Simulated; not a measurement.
# Mg3SnO: from a guess to a relaxed structure

Aim: relax a trial structure of Mg3SnO and see where it ends.

Computed with an electronic-structure code (DFT PBE, scalar-relativistic, plane waves, PAW, unless a step's input says otherwise).

## (1) Starting point

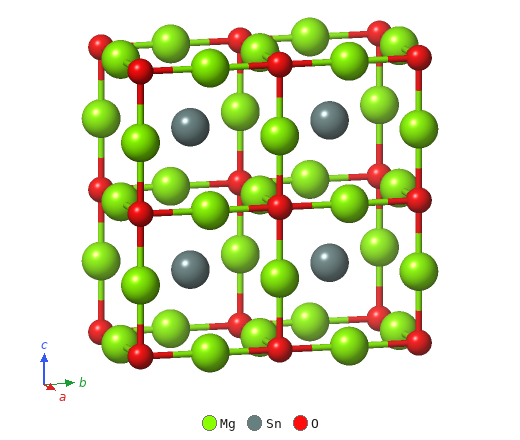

The starting structure, seen slightly off an axis (magnesium green, tin teal, oxygen red). 1×2×2 cells are drawn. Atoms on the faces are drawn again on the opposite ones.

As a file:

```xyz
5
Lattice="4.3688 0.0000 0.0000 0.0000 4.3688 0.0000 0.0000 0.0000 4.3688" Properties=species:S:1:pos:R:3 pbc="T T T"
Mg    2.1844    0.0000    0.0000
Mg    0.0000    2.1844    0.0000
Mg    0.0000    0.0000    2.1844
Sn    2.1844    2.1844    2.1844
O     0.0000    0.0000    0.0000
```

Recipe of the guess: antiperovskite family, tilts a0a0a0 (Pm-3m, No. 221). The dimensions are guesses.

## (2) A first look at the guess

The input, input.yaml:

```yaml
crystal:
  lattice:
    - [4.36884205, 0.0, 0.0]
    - [0.0, 4.36884205, 0.0]
    - [0.0, 0.0, 4.36884205]
  atoms:
    - { symbol: Mg, position: [0.5, 0.0, 0.0] }
    - { symbol: Mg, position: [0.0, 0.5, 0.0] }
    - { symbol: Mg, position: [0.0, 0.0, 0.5] }
    - { symbol: Sn, position: [0.5, 0.5, 0.5] }
    - { symbol: O, position: [0.0, 0.0, 0.0] }
basis:
  ecutwfc: 420
kpoints:
  mp_grid: { grid: [4, 4, 4] }
hamiltonian:
  xc: pbe
scf:
  occupations: { method: gaussian, width: 0.1 }
  lower_state_search: "off"
output:
  forces: true
  stress: true
  eigenvalues: true
```

Run with:

```sh
$ dft run input.yaml --threads 1 --pin off --max-ram 2048MiB --backend cpu --events-out ev --progress --plain --runs-dir out
```

Output (excerpt; [...] marks lines left out):

```text
Warning: RAYON_NUM_THREADS=1 ignored (pool sized by the plan → 1); use --threads N
[...]
Pseudopotentials: kind: paw
Pseudopotential: Mg, paw, valence charge 10, recommended cutoff 420 eV (normal), Mg.paw
Pseudopotential: Sn, paw, valence charge 14, recommended cutoff 420 eV (normal), Sn.paw
Pseudopotential: O, paw, valence charge 6, recommended cutoff 420 eV (normal), O.paw
Functional definition: PBE
[...]
Crystal: 5 atoms, lattice volume = 83.387 Å³
Basis set: ecut = 420 eV, 1647 PW (Γ), exchange–correlation on 60×60×60 points (8 copies of the dense FFT grid, shifted against one another)
Bands: 30, of which v1, the nominal top of the filled ones, is band 25 counted from 1 (24 counted from 0)
Symmetry: 48 space group operations
Space group: Pm-3m (ITA 221), of the structure as read, at distance tolerance 4.4e-5 Å
k-points: 10 of 64
[...]
SCF iter   1: F=—  HF=-12365.615688 eV  |F-HF|=—  |Δ(HF+E_count)|=         —  Δρ=5.71e-3  dr2=6.96e-2  ethr=1.77e-3  ⟨swp⟩=7.5  Hψ=1529  notcnv=0
[...]
SCF iter   6: F=-12365.594368 eV  HF=-12365.594368 eV  |F-HF|=4.02e-9  |Δ(HF+E_count)|=   5.28e-8  Δρ=1.06e-5  dr2=5.32e-8  ethr=2.00e-10  ⟨swp⟩=8.0  Hψ=1678  notcnv=0
[...]
SCF converged after 6 iterations
Free energy (F): -12365.594368 eV
[...]
E sigma→0 (E₀):  -12365.594106 eV
Entropy (-TS):   -0.000525 eV (-0.105 meV/atom)
Fermi energy:    9.750345 eV
[...]
--- Forces (eV/Å), atoms counted from 1 ---
  atom   1  Mg     0.00000000    -0.00000000    -0.00000000
  atom   2  Mg     0.00000000    -0.00000000     0.00000000
  atom   3  Mg     0.00000000     0.00000000    -0.00000000
  atom   4  Sn     0.00000000     0.00000000     0.00000000
  atom   5  O     -0.00000000    -0.00000000    -0.00000000
[...]
--- Stress (GPa, compression-positive) ---
        0.934657       0.000000       0.000000
        0.000000       0.934657       0.000000
        0.000000       0.000000       0.934657
  P = ⅓ Tr σ = 0.9347 GPa (9.347 kbar)
--- Band table (eV; the first three rows and the last of 10) ---
[...]
```

It took 2.2 s on 1 thread of Arm Neoverse V1, shared host; peak memory 0.31 GiB.

Read-out: pressure 0.9 GPa, largest force 0.00 eV/Å, gap on this mesh 0.37 eV. The relaxation goes to the converged mesh at once.

## (3) Final relaxation

input.yaml: that of step 2 with these lines changed.

```diff
@@ -14,3 +14,3 @@
 kpoints:
-  mp_grid: { grid: [4, 4, 4] }
+  mp_grid: { grid: [8, 8, 8] }
 hamiltonian:
@@ -18,4 +18,3 @@
 scf:
-  occupations: { method: gaussian, width: 0.1 }
-  lower_state_search: "off"
+  occupations: { method: gaussian, width: 0.02 }
 output:
@@ -24 +23,6 @@
   eigenvalues: true
+relax:
+  adjacent_minimum: "off"
+  f_tol: 0.01
+  max_steps: 80
+  cell: { stress_tol: 0.05 }
```

Run with:

```sh
$ dft run input.yaml --threads 1 --pin off --max-ram 2048MiB --backend cpu --events-out ev --progress --plain --runs-dir out
```

Output:

```text
Warning: RAYON_NUM_THREADS=1 ignored (pool sized by the plan → 1); use --threads N
Engine: dft, aarch64-unknown-linux-gnu
[... 5 set-up lines as earlier in the session ...]
  parameter kappa = 0.804
  parameter beta = 0.06672455060314922
  exchange = pbe_x(kappa = kappa, mu = beta*pi^2/3)
  correlation = pbe_c(beta = beta)
Crystal: 5 atoms, lattice volume = 83.387 Å³
Basis set: ecut = 420 eV, 1647 PW (Γ), exchange–correlation on 60×60×60 points (8 copies of the dense FFT grid, shifted against one another)
Bands: 30, of which v1, the nominal top of the filled ones, is band 25 counted from 1 (24 counted from 0)
[... 2 set-up lines as earlier in the session ...]
k-points: 35 of 512
Non-local potential: Mg, projectors of the file, l = 0: 3, l = 1: 2, l = 2: 1
Non-local potential: Sn, projectors of the file, l = 0: 2, l = 1: 2, l = 2: 2, l = 3: 2
Non-local potential: O, projectors of the file, l = 0: 2, l = 1: 2, l = 2: 1
PAW form: soft (Blöchl's): semilocal exchange-correlation on the pseudo side does not see the compensation charge
PAW one-centre angular grid: Mg, 110 points (default); XC on 64 Gauss nodes
PAW one-centre angular grid: Sn, 590 points (default); XC on 64 Gauss nodes
PAW one-centre angular grid: O, 110 points (default); XC on 64 Gauss nodes
Initial density: superposition of atomic densities (neutral atoms: chi_scale 0, normalization atom), corrected by the library's trained network
Initial wavefunctions: pseudopotential atomic-orbital guess
Functional: x = pbe(κ = 0.804, μ = 0.2195149727645171), c = pbe(β = 0.06672455060314922)
SCF iter   1: F=—  HF=-12365.726793 eV  |F-HF|=—  |Δ(HF+E_count)|=         —  Δρ=5.11e-3  dr2=5.52e-2  ethr=1.77e-3  ⟨swp⟩=8.0  Hψ=5332  notcnv=0
preconditioner: auto → Resta (q_TF=auto, 2.505 Å⁻¹)  ε∞=4.8  [insulator: Δε(μ)=0.073 eV  Ē_g=7.780 eV  σ=0.020 eV  W_gap=0.50  n_scr=26 (ndim 8)  ℏωp=15.2 eV  f_vac=0.000  D(μ)=1.32/eV (n_scr^D=6)  ε∞_Penn≈4.8]
SCF iter   2: F=—  HF=-12365.714599 eV  |F-HF|=—  |Δ(HF+E_count)|=   1.22e-2  Δρ=3.01e-3  dr2=9.66e-3  ethr=1.10e-4  ⟨swp⟩=2.1  Hψ=1613  notcnv=0  defer=33
SCF iter   3: F=—  HF=-12365.712095 eV  |F-HF|=—  |Δ(HF+E_count)|=   2.50e-3  Δρ=1.08e-3  dr2=3.03e-3  ethr=1.93e-5  ⟨swp⟩=2.0  Hψ=1439  notcnv=0  defer=33
SCF iter   4: F=—  HF=-12365.711139 eV  |F-HF|=—  |Δ(HF+E_count)|=   9.56e-4  Δρ=3.60e-4  dr2=1.58e-4  ethr=6.05e-6  ⟨swp⟩=2.0  Hψ=1316  notcnv=0  defer=33
SCF iter   5: F=—  HF=-12365.711116 eV  |F-HF|=—  |Δ(HF+E_count)|=   2.23e-5  Δρ=1.01e-4  dr2=1.35e-5  ethr=3.16e-7  ⟨swp⟩=2.0  Hψ=1317  notcnv=0  defer=33
SCF iter   6: F=—  HF=-12365.710752 eV  |F-HF|=—  |Δ(HF+E_count)|=   3.65e-4  Δρ=2.87e-5  dr2=1.48e-6  ethr=2.69e-8  ⟨swp⟩=2.0  Hψ=1891  notcnv=0  defer=33
SCF iter   7: F=-12365.710751 eV  HF=-12365.710751 eV  |F-HF|=6.24e-9  |Δ(HF+E_count)|=   3.21e-7  Δρ=4.28e-6  dr2=1.14e-8  ethr=2.00e-10  ⟨swp⟩=8.4  Hψ=4717  notcnv=0
SCF 1 converged in 7 iterations: F = -12365.710751 eV  dr2 = 1.14e-8
relax step   1: F+E_penalty+E_count = -12365.71075128 eV  Δ(F+E_penalty+E_count) = +0.000e0 eV  max|allowed force component| = 1.951e-29 eV/Å  Δτ_max = 0.0000 Å  P = +1.143 GPa  Ω = 83.387 Å³  (7 SCF iters, dr2 threshold 1.00e-7 eV, accepted)
Crystal: 5 atoms, lattice volume = 84.457 Å³
Initial density: handed on by an earlier stage of this run
Initial wavefunctions: those handed on with the density
iter 1 solved again at ethr=7.21e-7 eV; its pass at ethr=3.10e-3 eV (dr2=3.61e-4 eV) is discarded
SCF iter   1: F=—  HF=-12365.714581 eV  |F-HF|=—  |Δ(HF+E_count)|=         —  Δρ=3.81e-4  dr2=1.63e-4  ethr=7.21e-7  ⟨swp⟩=2.5  Hψ=5841  notcnv=0
preconditioner: auto → Resta (q_TF=auto, 2.500 Å⁻¹)  ε∞=4.8  [insulator: Δε(μ)=0.139 eV  Ē_g=7.758 eV  σ=0.020 eV  W_gap=0.75  n_scr=26 (ndim 8)  ℏωp=15.1 eV  f_vac=0.000  D(μ)=2.11/eV (n_scr^D=18)  ε∞_Penn≈4.8]
SCF iter   2: F=—  HF=-12365.714184 eV  |F-HF|=—  |Δ(HF+E_count)|=   3.97e-4  Δρ=2.61e-4  dr2=5.94e-5  ethr=3.26e-7  ⟨swp⟩=2.0  Hψ=1177  notcnv=0
SCF iter   3: F=—  HF=-12365.714174 eV  |F-HF|=—  |Δ(HF+E_count)|=   9.85e-6  Δρ=1.58e-4  dr2=2.44e-5  ethr=1.19e-7  ⟨swp⟩=2.0  Hψ=1305  notcnv=0
SCF iter   4: F=—  HF=-12365.714170 eV  |F-HF|=—  |Δ(HF+E_count)|=   4.63e-6  Δρ=3.71e-5  dr2=1.13e-6  ethr=4.87e-8  ⟨swp⟩=2.0  Hψ=1314  notcnv=0
SCF iter   5: F=-12365.714169 eV  HF=-12365.714169 eV  |F-HF|=4.85e-9  |Δ(HF+E_count)|=   1.68e-7  Δρ=9.49e-6  dr2=5.74e-8  ethr=1.00e-9  ⟨swp⟩=5.8  Hψ=4083  notcnv=0
SCF 2 converged in 5 iterations: F = -12365.714169 eV  dr2 = 5.74e-8
relax step   2: F+E_penalty+E_count = -12365.71416943 eV  Δ(F+E_penalty+E_count) = -3.418e-3 eV  max|allowed force component| = 9.558e-29 eV/Å  Δτ_max = 0.0000 Å  P = +0.184 GPa  Ω = 84.457 Å³  energy of the carried Pulay correction = -9.790e-4 eV  (5 SCF iters, dr2 threshold 5.00e-7 eV, accepted)
Crystal: 5 atoms, lattice volume = 84.666 Å³
iter 1 solved again at ethr=3.37e-8 eV; its pass at ethr=3.10e-3 eV (dr2=1.69e-5 eV) is discarded
SCF iter   1: F=—  HF=-12365.714451 eV  |F-HF|=—  |Δ(HF+E_count)|=         —  Δρ=7.27e-5  dr2=6.62e-6  ethr=3.37e-8  ⟨swp⟩=3.0  Hψ=5429  notcnv=0
preconditioner: auto → Resta (q_TF=auto, 2.499 Å⁻¹)  ε∞=4.8  [insulator: Δε(μ)=0.139 eV  Ē_g=7.740 eV  σ=0.020 eV  W_gap=0.75  n_scr=26 (ndim 8)  ℏωp=15.1 eV  f_vac=0.000  D(μ)=2.11/eV (n_scr^D=18)  ε∞_Penn≈4.8]
SCF iter   2: F=—  HF=-12365.714103 eV  |F-HF|=—  |Δ(HF+E_count)|=   3.48e-4  Δρ=4.93e-5  dr2=2.42e-6  ethr=1.32e-8  ⟨swp⟩=2.1  Hψ=1909  notcnv=0
SCF iter   3: F=—  HF=-12365.714103 eV  |F-HF|=—  |Δ(HF+E_count)|=   3.56e-7  Δρ=2.89e-5  dr2=8.53e-7  ethr=4.85e-9  ⟨swp⟩=2.0  Hψ=1310  notcnv=0
SCF iter   4: F=-12365.714102 eV  HF=-12365.714102 eV  |F-HF|=2.04e-8  |Δ(HF+E_count)|=   1.64e-7  Δρ=8.64e-6  dr2=5.20e-8  ethr=1.70e-10  ⟨swp⟩=3.3  Hψ=3848  notcnv=0
SCF 3 converged in 4 iterations: F = -12365.714102 eV  dr2 = 5.20e-8
relax step   3: F+E_penalty+E_count = -12365.71410247 eV  Δ(F+E_penalty+E_count) = +6.695e-5 eV  max|allowed force component| = 5.785e-30 eV/Å  Δτ_max = 0.0000 Å  P = +0.004 GPa  Ω = 84.666 Å³  energy of the carried Pulay correction = -1.169e-3 eV  (4 SCF iters, dr2 threshold 8.50e-8 eV, accepted)
Initial wavefunctions: pseudopotential atomic-orbital guess (no wavefunctions were taken with the density)
iter 1 solved again at ethr=4.34e-8 eV; its pass at ethr=3.10e-3 eV (dr2=2.17e-5 eV) is discarded
SCF iter   1: F=—  HF=-12365.715662 eV  |F-HF|=—  |Δ(HF+E_count)|=         —  Δρ=6.35e-5  dr2=4.41e-7  ethr=4.34e-8  ⟨swp⟩=3.4  Hψ=7981  notcnv=0
preconditioner: auto → Resta (q_TF=auto, 2.499 Å⁻¹)  ε∞=4.8  [insulator: Δε(μ)=0.139 eV  Ē_g=7.739 eV  σ=0.020 eV  W_gap=0.75  n_scr=26 (ndim 8)  ℏωp=15.1 eV  f_vac=0.000  D(μ)=2.11/eV (n_scr^D=18)  ε∞_Penn≈4.8]
SCF iter   2: F=—  HF=-12365.715323 eV  |F-HF|=—  |Δ(HF+E_count)|=   3.40e-4  Δρ=3.31e-5  dr2=1.52e-7  ethr=8.82e-10  ⟨swp⟩=3.0  Hψ=2364  notcnv=0
SCF iter   3: F=—  HF=-12365.715323 eV  |F-HF|=—  |Δ(HF+E_count)|=   6.47e-7  Δρ=8.87e-6  dr2=2.08e-8  ethr=3.05e-10  ⟨swp⟩=2.0  Hψ=1306  notcnv=0
SCF iter   4: F=—  HF=-12365.715323 eV  |F-HF|=—  |Δ(HF+E_count)|=   2.30e-8  Δρ=1.90e-6  dr2=1.70e-9  ethr=4.17e-11  ⟨swp⟩=2.0  Hψ=1319  notcnv=0
SCF iter   5: F=—  HF=-12365.715323 eV  |F-HF|=—  |Δ(HF+E_count)|=  1.24e-10  Δρ=6.28e-7  dr2=3.48e-10  ethr=3.40e-12  ⟨swp⟩=2.0  Hψ=1293  notcnv=0
SCF iter   6: F=-12365.715323 eV  HF=-12365.715323 eV  |F-HF|=1.09e-11  |Δ(HF+E_count)|=  1.09e-10  Δρ=1.56e-7  dr2=2.72e-11  ethr=1.00e-12  ⟨swp⟩=3.3  Hψ=4023  notcnv=0
SCF 4 converged in 6 iterations: F = -12365.715323 eV  dr2 = 2.72e-11
relax step   4: F+E_penalty+E_count = -12365.71532326 eV  Δ(F+E_penalty+E_count) = -1.221e-3 eV  max|allowed force component| = 1.548e-29 eV/Å  Δτ_max = 0.0000 Å  P = +0.030 GPa  Ω = 84.666 Å³  stress off target by 2.97e-2 GPa  SCF on the basis re-selected at this cell (its energy is not comparable with the rows above)  (6 SCF iters)
basis re-selected at this cell: Δ(F+E_penalty+E_count) = -1.221e-3 eV, ΔP = +0.025 GPa vs the last step (what re-selecting the basis moved, of the pressure what is left beyond the Pulay correction that the steps carried, after the strain that the cell walked since its last selection, with what the two solves' SCF thresholds leave and, on support functions, any second-order correction that the steps lacked; it is no measure of the basis error at this ecutwfc). This SCF's stress stands 2.97e-2 GPa from its target on what of the cell is left free (relax.cell.stress_tol is 5.00e-2 GPa) and its largest allowed force component is 1.55e-29 eV/Å (relax.f_tol is 1.00e-2 eV/Å): within both
SCF converged after 6 iterations
Free energy (F): -12365.715323 eV
Harris-Foulkes:  -12365.715323 eV  (|F-HF|=1.09e-11)
Internal energy: -12365.714902 eV  (E = F + TS)
E sigma→0 (E₀):  -12365.715113 eV
Entropy (-TS):   -0.000421 eV (-0.084 meV/atom)
Fermi energy:    9.537267 eV
--- Per-component energies (eV) ---
  E_band       = -1074.350641
  E_kinetic    = 593.742942
  E_local      = -5642.883142  (includes V_loc(G=0)·N_el)
  E_nonlocal   = 301.355296
  E_hartree    = 2229.033629
  E_xc         = -545.276348
  E_vxc        = -305.392969  (∫ρ·V_xc dr)
  E_paw        = -5173.801126  (= ΣΔE_a)
  E_vpaw       = -479.242215  (= ΣTr[D̂ρ^β])
  E_aug_tail   = 0.002395  (compensation charges beyond the density's cutoff)
  E_ewald      = -4127.888548
  E_smearing   = -0.000421  (= −TS)
  E_closure    = -0.000000  (closes the sum)
  Σ components = -12365.715323   (vs F -12365.715323, Δ=0.00e0)
--- Forces (eV/Å), atoms counted from 1 ---
  atom   1  Mg     0.00000000    -0.00000000     0.00000000
  atom   2  Mg    -0.00000000    -0.00000000    -0.00000000
  atom   3  Mg     0.00000000    -0.00000000    -0.00000000
  atom   4  Sn     0.00000000     0.00000000     0.00000000
  atom   5  O      0.00000000     0.00000000    -0.00000000
  max |Σ_I F_I| component: 3.64e-29 eV/Å
--- Stress (GPa, compression-positive) ---
        0.029663       0.000000       0.000000
        0.000000       0.029663      -0.000000
        0.000000      -0.000000       0.029663
  P = ⅓ Tr σ = 0.0297 GPa (0.297 kbar)
--- Band table (eV; the first three rows and the last of 35) ---
  k-point 0: bands = ["-67.0935", "-67.0891", "-67.0891", "-33.8659", "-33.8659", "-33.8659", "-33.8570", "-33.8570", "-33.8570", "-33.8138", "-33.8138", "-33.8138", "-11.2435", "-11.2435", "-11.2435", "-11.2426", "-11.2426", "-10.0165", "0.5961", "3.8464", "3.8464", "3.8464", "9.1177", "9.1177", "9.1177", "10.0617", "10.0617", "11.0553", "15.4346", "15.4346"]
  k-point 1: bands = ["-67.0934", "-67.0893", "-67.0891", "-33.8655", "-33.8655", "-33.8654", "-33.8571", "-33.8571", "-33.8570", "-33.8146", "-33.8141", "-33.8141", "-11.2440", "-11.2440", "-11.2435", "-11.2425", "-11.2407", "-10.0082", "0.6341", "3.8305", "3.8707", "3.8707", "7.9747", "9.0993", "9.0993", "10.1711", "10.6619", "12.0137", "14.6443", "14.6443"]
  k-point 2: bands = ["-67.0929", "-67.0897", "-67.0891", "-33.8642", "-33.8642", "-33.8639", "-33.8576", "-33.8576", "-33.8571", "-33.8165", "-33.8149", "-33.8149", "-11.2452", "-11.2452", "-11.2433", "-11.2421", "-11.2359", "-9.9879", "0.7256", "3.8549", "3.9318", "3.9318", "6.6002", "9.0471", "9.0471", "10.4898", "11.2723", "13.8822", "13.8822", "13.9554"]
  k-point 34: bands = ["-67.0906", "-67.0906", "-67.0906", "-33.8716", "-33.8716", "-33.8716", "-33.8493", "-33.8471", "-33.8471", "-33.8471", "-33.8045", "-33.8045", "-11.2518", "-11.2518", "-11.2518", "-11.2218", "-11.2218", "-9.8558", "3.0085", "3.4029", "3.4029", "3.4029", "6.1060", "6.1060", "6.1060", "10.9901", "10.9901", "10.9901", "13.0492", "19.4957"]
--- Relaxed structure (3 steps of the walk, 3 accepted, 1 SCFs on fresh bases) ---
  F+E_penalty+E_count = -12365.71532326 eV   max|allowed force component| = 1.548e-29 eV/Å   (the final SCF, on the basis selected at the relaxed cell)
  cell:  # Å, volume = 84.6657 Å³
    - [4.391058362627359, 1.6049416203226965e-35, 3.851859888774472e-34]
    - [1.6049416203226965e-35, 4.391058362627359, -3.209883240645393e-35]
    - [3.851859888774472e-34, -3.209883240645393e-35, 4.391058362627359]
  atoms:
    - { symbol: Mg, position: [0.5, 9.184021771255073e-37, 4.592010880131238e-38] }
    - { symbol: Mg, position: [-4.362410345560157e-37, 0.5, -2.984807076629332e-37] }
    - { symbol: Mg, position: [1.3776032634914547e-37, 6.888016330621388e-37, 0.5] }
    - { symbol: Sn, position: [0.5, 0.5, 0.5] }
    - { symbol: O, position: [-2.0664049023538056e-37, 6.8880163298529296e-37, 4.592010887481862e-38] }
```

It took 19 s on 1 thread of Arm Neoverse V1, shared host; peak memory 0.38 GiB.

Step by step:

```
step  energy from step 1 (eV/cell)  largest force component (eV/Å)  pressure (GPa)  volume (Å³)
   1                        0.0000                          0.0000            1.14        83.39
   2                       -0.0034                          0.0000            0.18        84.46
   3                       -0.0034                          0.0000            0.00        84.67
   4                       -0.0046                          0.0000            0.03        84.67
```

Step 1 is the start. Step 4 repeats the geometry before it on a plane-wave basis chosen anew for that cell, so its energy need not be comparable with the rows above.

|  | before | after | change |
| --- | --- | --- | --- |
| a (Å) | 4.369 | 4.391 | +0.5 % |
| b (Å) | 4.369 | 4.391 | +0.5 % |
| c (Å) | 4.369 | 4.391 | +0.5 % |
| volume (Å³/atom) | 16.68 | 16.93 | +1.5 % |
| shortest distance (Å) | 2.184 | 2.196 | +0.5 % |
| space group (0.01 Å) | Pm-3m | Pm-3m | same |

The run keeps the 48 symmetry operations of the start, so it could not have lowered the symmetry.

[end of part 1 of 2]
